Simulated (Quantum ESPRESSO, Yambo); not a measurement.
# Te2Mo (2H monolayer): G0W0 with Yambo, start to end, part 3 of 3

How does a plane-wave GW calculation on Te2Mo (2H monolayer) run from the first input to the gap?

Quantum ESPRESSO 7.5 and Yambo 5.3.0; PBE and many-body steps on it, plane waves. Known limits of the many-body steps: not at the basis limit; no spin-orbit coupling.

So far. Step 3 (Bands along the symmetry lines): The gap is 1.070 eV, as in the run before at this level. Step 4 (Empty states on the mesh, 6×6×1 mesh, 279 bands): On this mesh the gap is 1.070 eV.

## (6) Screening and self-energy, 6×6×1 mesh, 146 bands, screening to 108.8 eV

G0W0 replaces the xc potential by the self-energy, built once from these orbitals. Only a window of levels is corrected, while the sums run over the empty bands that the input names.

This step: G0W0 on PBE, plane waves, norm-conserving pseudopotentials.

File gw2.in:

```
HF_and_locXC
gw0
dyson
ppa
em1d
rim_cut
rim_w
RandQpts= 3000000
RandGvec= 100 RL
CUTGeo= "slab z"
RandGvecW= 9 RL
EXXRLvcs= 88 Ry
VXCRLvcs= 352 Ry
Chimod= "HARTREE"
% BndsRnXp
 1 | 146 |
%
NGsBlkXp= 8 Ry
% LongDrXp
 1 | 1 | 0 |
%
% GbndRnge
 1 | 146 |
%
DysSolver= "n"
ExtendOut
PPAPntXp= 27.21138 eV
% QPkrange
 7 | 7 | 30 | 33 |
 1 | 1 | 30 | 33 |
%
```

Command:

```bash
> OMP_NUM_THREADS=1 mpirun -n 4 yambo -F gw2.in -J gw2 -C gw2 > gw2.log
```

What it wrote:

```text
 Yambo, version 5.3.0

 [02] CORE Variables Setup
 =========================

  [... cell, symmetries and grids as in the set-up ...]

  [02.05] Energies & Occupations
  ==============================

  [X] === General ===
  [X] Electronic Temperature                        :  0.000000  0.000000 [eV K]
  [X] Bosonic    Temperature                        :  0.000000  0.000000 [eV K]
  [X] Finite Temperature mode                       : no
  [X] El. density                                   :  0.33221E+24 [cm-3]
  [X] Fermi Level                                   :  2.609119 [eV]

  [X] === Gaps and Widths ===
  [X] Conduction Band Min                           :  1.069542 [eV]
  [X] Valence Band Max                              :  0.000000 [eV]
  [X] Filled Bands                                  :  31
  [X] Empty Bands                                   :   32  279
  [X] Direct Gap                                    :  1.069542 [eV]
  [X] Direct Gap localized at k                     :   7
  [X] Indirect Gap                                  :  1.069542 [eV]
  [X] Indirect Gap between kpts                     :   7   7
  [X] Last valence band width                       :  0.685568 [eV]
  [X] 1st conduction band width                     :  1.949223 [eV]

 [03] Transferred momenta grid and indexing
 ==========================================

 IBZ Q-points                                      :   7
 BZ  Q-points                                      :   36

 K/Q-points units:
 rlu = crystal or reduced units; cc = cartesian coordinates; iku = interal k-units

 Q [1]          [rlu]:  0.000000  0.000000  0.000000
 Q [2]          [rlu]:  0.11421E-16  0.16667       0.0000
 Q [3]          [rlu]:  0.22841E-16  0.33333       0.0000
 Q [4]          [rlu]: -0.34262E-16 -0.50000       0.0000
 Q [5]          [rlu]:  0.166667  0.166667  0.000000
 Q [6]          [rlu]:  0.166667  0.333333  0.000000
 Q [7]          [rlu]:  0.333333  0.333333  0.000000

 [04] Coloumb potential Random Integration (RIM)
 ===============================================

 Performing RIM of v_slab

  [04.01] RIM initialization
  ==========================

  * Diagonal components only detected *

  8 x (sBL volume)        :  0.043767 [a.u.]
  sBZ random points       :  3000000
  Points outside the sBZ  :  24000829
  RL volume               :  0.196952 [a.u.]
  Integrated volume       :  0.196945 [a.u.]

  [04.02] RIM integrals
  =====================

  Gamma point sphere radius             :  0.042199 [a.u.]
  Points outside the sphere             :  2398884
  [Int_sBZ(q=0) 1/q^2]*(Vol_sBZ)^(-1/3) =:  7.596760
                                 should be <:  7.795600

  Summary of Coulomb integrals for non-metallic bands |Q|[au] RIM/Bare

  Q [1] 0.100000E-4 0.974493 * Q [2] 0.179721 1.054535
  Q [5] 0.311285 1.038603 * Q [3] 0.359441 1.031589
  Q [6] 0.475496 1.019719 * Q [4] 0.539162 1.015333
  Q [7] 0.622570 1.011718
  Non-periodic chartesian directions : none
  Optical renormalization            :  32.12534 [au]
  Polarizability dimension           : length

 [05] Coloumb potential CutOffslab
 =================================

 Cut directionsZ
 Slab Cutoff:Z
 Symmetry test passed : yes

 [06] Dipoles
 ============

  [06.01] Setup: observables and procedures
  =========================================

  [WARNING] [x,Vnl] slows the Dipoles computation. To neglect it rename the ns.kb_pp file

 [07] Dynamic Dielectric Matrix (PPA)
 ====================================

 [WR./gw2//ndb.pp]---------------------------------------------------------------
  Brillouin Zone Q/K grids (IBZ/BZ)                :    7   36    7   36
  RL vectors                                       :  21041 [WF]
  Coulomb cutoff potential                         : slab z
  Electronic Temperature                           :  0.000000 [K]
  Bosonic    Temperature                           :  0.000000 [K]
  PPA    diel. fun.  energies                      : Perdew, Burke & Ernzerhof(X)+Perdew, Burke & Ernzerhof(C)
  wavefunctions                                    : Perdew, Burke & Ernzerhof(X)+Perdew, Burke & Ernzerhof(C)
  Global Gauge                                     : length
  X matrix size                                    :   443
  X band range                                     :    1  146
  X e/h energy range                               : -1.000000 -1.000000 [eV]
  X Time ordering                                  : R
  X Hxc Kernel                                     : HARTREE
  X Drude frequency                                :  0.000000  0.000000
  X poles                                          :  100.0000 [o/o]
  RL vectors in the sum                            :  21041
  [r,Vnl] included                                 : yes
  Field direction                                  :  0.707107E-5  0.707107E-5   0.00000
  BZ energy Double Grid                            : no
  BZ energy DbGd points                            : 0
  BZ Q point size factor                           : -1.000000
  X Optical Averaged directions                    : none

 [08] Local Exchange-Correlation + Non-Local Fock
 ================================================

 [VXC] Plane waves :  140345
 [EXS] Plane waves :  17489

 QP @ state[ 1 ] K range:  1  1
 QP @ state[ 1 ] b range:   30   33
 QP @ state[ 2 ] K range:   7   7
 QP @ state[ 2 ] b range:   30   33

 [xc] Functional : Perdew, Burke & Ernzerhof(X)+Perdew, Burke & Ernzerhof(C)
 [xc] LIBXC used to calculate xc functional
  PP Number of Atomic Species                      :  2
  NLCC RL compoments                               :  140345
  PP Number of Atomic Species                      :  2
  NLCC RL compoments                               :  140345

 [xc] E_xc :  -48.77650 [Ha]
      E_xc :  -97.55301 [Ry]

  Local XC kind (lXC) : Perdew, Burke & Ernzerhof(X)+Perdew, Burke & Ernzerhof(C)
  Non-Local XC kind (nlXC) : Hartree-Fock

  Corrections @ K [1] :  [eV]
 <30|nlXC|30> = -17.49109 -0.61384E-17 <30|lXC|30> = -16.55110  0.000000
 <31|nlXC|31> = -15.90856 -0.57207E-17 <31|lXC|31> = -15.08019  0.000000
 <32|nlXC|32> = -10.92092 -0.59939E-18 <32|lXC|32> = -14.99641  0.000000
 <33|nlXC|33> = -10.92091  0.14210E-18 <33|lXC|33> = -14.99641  0.000000

  Corrections @ K [7] :  [eV]
 <30|nlXC|30> = -16.77301  0.11433E-16 <30|lXC|30> = -14.57351  0.000000
 <31|nlXC|31> = -16.11349 -0.12214E-16 <31|lXC|31> = -15.90213 -0.59005E-17
 <32|nlXC|32> = -12.90984 -0.25167E-17 <32|lXC|32> = -16.95358  0.000000
 <33|nlXC|33> = -10.88178  0.11836E-17 <33|lXC|33> = -15.05143  0.94408E-16

  [08.01] Hartree-Fock occupations report
  =======================================

  [Hartree-Fock] === General ===
  [Hartree-Fock] Electronic Temperature             :  0.000000  0.000000 [eV K]
  [Hartree-Fock] Bosonic    Temperature             :  0.000000  0.000000 [eV K]
  [Hartree-Fock] Finite Temperature mode            : no
  [Hartree-Fock] El. density                        :  0.33221E+24 [cm-3]
  [Hartree-Fock] Fermi Level                        :  2.609119 [eV]

  [Hartree-Fock] === Gaps and Widths ===
  [Hartree-Fock] Conduction Band Min                :  1.302240 [eV]
  [Hartree-Fock] Valence Band Max                   : -0.211359 [eV]
  [Hartree-Fock] Filled Bands                       :  31
  [Hartree-Fock] Empty Bands                        :   32  279
  [Hartree-Fock] Direct Gap                         :  1.708775 [eV]
  [Hartree-Fock] Direct Gap localized at k          :   4
  [Hartree-Fock] Indirect Gap                       :  1.513599 [eV]
  [Hartree-Fock] Indirect Gap between kpts          :   7   5
  [Hartree-Fock] Last valence band width            :  1.064631 [eV]
  [Hartree-Fock] 1st conduction band width          :  5.792010 [eV]

 [09] Dyson equation: Newton solver
 ==================================

  [09.01] RIM-W interpolation
  ===========================

  [WARNING] RIM-W works only for 2D semiconductors with slab cutoff
  Found compatible q grid: 2D
  q_min[ 1 ]:  0.16667      0.18825E-11   0.0000     [rlu]
   0.166667  0.083333  0.000000 [iku]
  q_min[ 2 ]:  0.11421E-16  0.16667       0.0000     [rlu]
   0.10811E-10  0.16667       0.0000     [iku]
  G-vectors :   9
  G-vectors loaded:   63
  Number of interpolated frequencies:  2

  Evaluating coefficients q = 0
  Evaluating coefficients q = 0

  [09.02] RIM-W integrals
  =======================

  8 x (sBL volume)        :  0.043767 [a.u.]
  sBZ random points       :  3000000
  Points outside the sBZ  :  24000829
  RL volume               :  0.196952 [a.u.]
  Integrated volume       :  0.196945 [a.u.]

  [09.03] RIM integrals
  =====================

  Comparison between head Wc = W - v averages: < Wc > [au] RIM-W/RIM

   < -Wc [Q = 1] > 0.426731E-1 0.835357E-4 * < -Wc [Q = 2] > 0.005467 0.005284
   < -Wc [Q = 3] > 0.977425E-3 0.958979E-3 * < -Wc [Q = 4] > 0.333860E-3 0.330510E-3
   < -Wc [Q = 5] > 0.001418 0.001384 * < -Wc [Q = 6] > 0.470042E-3 0.464897E-3
   < -Wc [Q = 7] > 0.226220E-3 0.224705E-3

  Comparison between head Wc = W - v averages: < Wc > [au] RIM-W/RIM

   < -Wc [G = 1,G`=0] > 0.426731E-1 0.835357E-4 * < -Wc [G = 2,G`=0] >-0.002482 0.000000
   < -Wc [G = 3,G`=0] >-0.002482 0.000000 * < -Wc [G = 4,G`=0] >-0.370898E-4  0.00000
   < -Wc [G = 5,G`=0] >-0.370898E-4  0.00000 * < -Wc [G = 6,G`=0] > 0.180454E-3  0.00000
   < -Wc [G = 7,G`=0] > 0.180454E-3  0.00000 * < -Wc [G = 8,G`=0] >-0.188589E-4  0.00000
   < -Wc [G = 9,G`=0] >-0.188589E-4  0.00000

 [10] G0W0 (W PPA)
 =================

 [  GW  ] Bands range     :    1  146
 [GW/PPA] G damping       :  0.100000 [eV]

 QP @ state[ 1 ] K range:  1  1
 QP @ state[ 1 ] b range:   30   33
 QP @ state[ 2 ] K range:   7   7
 QP @ state[ 2 ] b range:   30   33

  Sc/G bands                                       :    1  146
  Sc/G damping                                     :  0.100000 ev
  Sc bands terminator                              : no
  Sx RL components                                 :  17489

  QP @ state[ 1 ] K range                          :  1  1
  QP @ state[ 1 ] b range                          :   30   33
  QP @ state[ 2 ] K range                          :   7   7
  QP @ state[ 2 ] b range                          :   30   33
  GF energies kind                                 : Perdew, Burke & Ernzerhof(X)+Perdew, Burke & Ernzerhof(C)
  GF WF`s kind                                     : Perdew, Burke & Ernzerhof(X)+Perdew, Burke & Ernzerhof(C)
  Xs energies kind                                 : Perdew, Burke & Ernzerhof(X)+Perdew, Burke & Ernzerhof(C)
  Xs WF`s kind                                     : Perdew, Burke & Ernzerhof(X)+Perdew, Burke & Ernzerhof(C)

 [14] Game Over & Game summary
```

Numbers from this step:

```yaml
g0w0_gap_on_the_points_computed: 1.731 eV
starting_gap_on_the_mesh: 1.070 eV
k_of_the_valence_top: 0.3333, 0.3333, 0
k_of_the_conduction_bottom: 0.3333, 0.3333, 0
least_direct_g0w0_gap_on_the_computed_points: 1.731 eV
z_at_the_valence_top: 0.7216
z_at_the_conduction_bottom: 0.7151
```

The gap on the mesh goes from 1.07 eV to 1.73 eV, a correction of +0.66 eV.

Limits: finite bands, cutoff and mesh; no spin-orbit coupling. v1 is the top filled band, c1 the lowest empty one. The levels before and after the correction (eV, zero at the valence-band top of each column):

|  | conduction bottom | valence top |
| --- | --- | --- |
| Kohn-Sham | 1.07 | 0.00 |
| G0W0 | 1.73 | 0.00 |

|  | level | energy (eV) |
| --- | --- | --- |
| Kohn-Sham | (0.333 0.333 0) v2 | -1.726 |
| Kohn-Sham | (0.333 0.333 0) v1 | 0.000 |
| Kohn-Sham | (0.333 0.333 0) c1 | 1.070 |
| Kohn-Sham | (0.333 0.333 0) c2 | 1.873 |
| G0W0 | (0.333 0.333 0) v2 | -2.108 |
| G0W0 | (0.333 0.333 0) v1 | 0.000 |
| G0W0 | (0.333 0.333 0) c1 | 1.731 |
| G0W0 | (0.333 0.333 0) c2 | 2.441 |

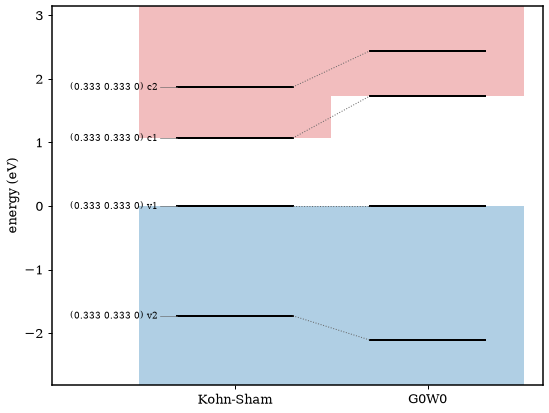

Levels before and after the correction. Shaded: valence and conduction bands.

## (7) Where the time went

Times are wall times on the hardware named with each run. The host was busy with other work, so they are no guide to cost.

| step | time | memory (GiB) |
| --- | --- | --- |
| ground state | 3.3 min | 0.95 |
| bands along the symmetry lines | 43 s | 0.66 |
| empty states on the mesh | 4.1 min | 2.0 |

## (8) What came out

| Property | Result |
| --- | --- |
| PBE gap | 1.07 eV, direct |
| G0W0 gap on the mesh | 1.73 eV |
| GW settings | 6×6×1 mesh, 146 bands, screening to 108.8 eV, Godby-Needs plasmon pole |
| known limits | not at the basis limit; no spin-orbit coupling |

G0W0 moves the gap on the mesh from 1.07 eV to 1.73 eV (+0.66 eV), with Z of 0.72 and 0.72 at the edges. Only 2 of the mesh's irreducible points were corrected, so a valley elsewhere could overtake. The dearest step here is «screening and self-energy». Against experiment, by G0W0@PBE: the direct gap of 1.73 eV lies +0.38 eV from the measured 1.352 ± 0.003 eV (electronic, 4 K, encapsulated, 2019); the direct gap of 1.73 eV lies +0.56 eV from the measured 1.175 eV (exciton, 4 K, encapsulated, 2019); the gap of 1.73 eV lies −0.17 eV from the measured 1.9 eV (electronic, 9 K, on HOPG, 2023); the direct gap of 1.73 eV lies +0.63 eV from the measured 1.1 eV (exciton, 300 K, on SiO2/Si, 2016). An exciton line or allowed optical edge lies below the quasiparticle gap by the binding energy; a forbidden edge can push the onset above it. The computed sheet is free-standing; a substrate or cover screens it further and lowers both gap and binding, while the exciton line moves little. The calculation has static nuclei and no excitons; a measured gap holds zero-point and thermal motion, which mostly lowers it. With atoms this heavy the missing spin-orbit coupling can matter too. Bands and cutoff are finite, so the gap is not at the basis limit. The miss can reach some tenths of an eV and take either sign; the mesh is an error of its own. In the G0W0 run levels were corrected at 2 k points alone, so a gap called «on the mesh» is the least over those, and an edge elsewhere would be missed.

[Paths, hosts, dates, memory and timing lines, banners, echoed tables and standing remarks are left out of the program output.]

[Logs are printed without paths, hosts, clocks, repeated set-up lines and the standing remarks that a program may print on its own settings, such as how far it seeks lower states.]

[Runs of the session that timed out or met a known fault of the program may be left out.]

[Hosts, paths, dates, database ids (printed as entryN), source tags and the programs' standing remarks are cut or masked in the printed files.]
